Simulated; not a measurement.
# States layer by layer in 12 layers of AlAs(110)

The density of states of 12 layers of AlAs(110), projected onto the atoms of each layer (PBE, 8 × 6 k-points in the plane). Symbols along the top name the layers, the dashed line is the valence edge. The brightest or darkest 1 % of values share one colour.

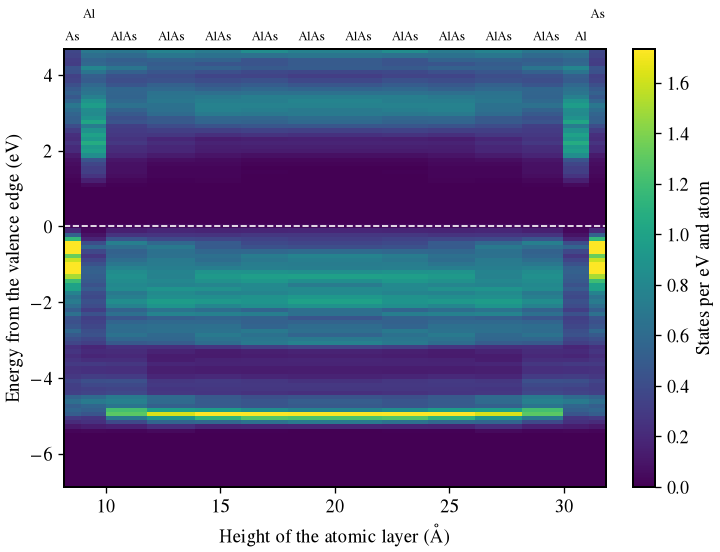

On this mesh of k-points the gap is 0.93 eV, and no layer has states in it. In the top 1 eV of the valence band the As layers at 8.5 and 31.5 Å have the most states per atom (1.39 per eV), in the lowest 1 eV of the conduction band the Al layers at 9.3 and 30.7 Å (0.28). Only some of the empty bands were computed, so the map stops below the last of them and may lack states near its top.

The run (SCF and DOS, PBE, AlAs, 24 atoms, k-mesh 8×6×1, cutoff 420 eV) took 62 s on 4 threads of AMD EPYC 9R14 (Zen 4), shared host.
